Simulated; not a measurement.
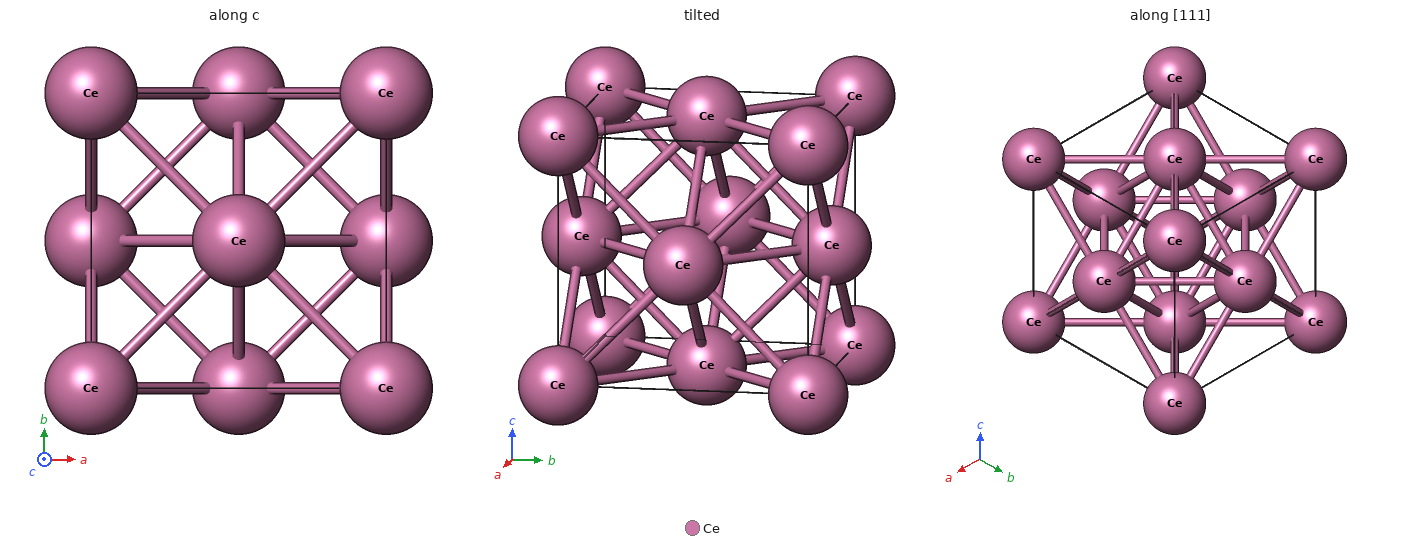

An orthographic ball-and-stick view of the structure, along the c axis, slightly off an axis and along [111]. The frame is the conventional unit cell; atoms at its boundary are shown with their periodic copies.

Sticks mark Ce–Ce up to 3.75 Å (cut-off distances).

The composition is Ce.

Which textbook structure type do you recognise?

Face-centred cubic (Cu type).

Does the bonding give isolated units, chains, sheets or a framework?

The bonds build a three-dimensional framework.

The cell started as the standard structure of this element. Earlier steps of the study may have refined or changed the cell and positions. It was run through an electronic-structure code as a DFT input.

A run of the PBE single point behind this needed 2.6 s (wall time) on 2 threads (processor not recorded). The program was a development build.
